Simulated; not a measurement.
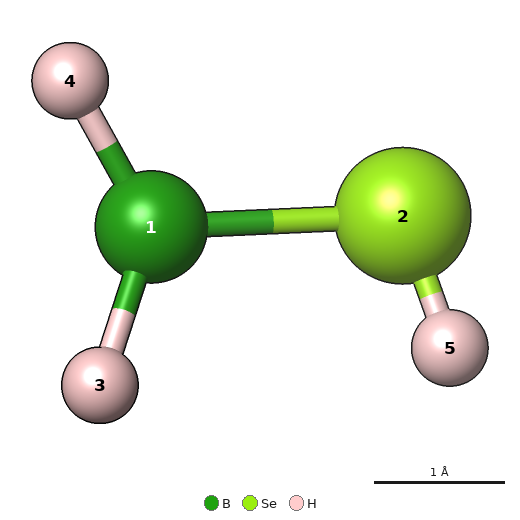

Figure made from data computed with an electronic-structure code.

The atoms are numbered. Geometry: atoms displaced at random (about 0.13 Å) from a stationary point of GFN2-xTB.

Q: What is the geometry at Se2?

A: Se2 has 2 neighbours (B1 at 1.98, H5 at 1.09 Å); the arrangement is bent.

The CCSD(T)/def2-TZVPP run behind this (5 atoms in its input) took 23 s of wall time on 4 threads (processor not recorded). The program was a development build.
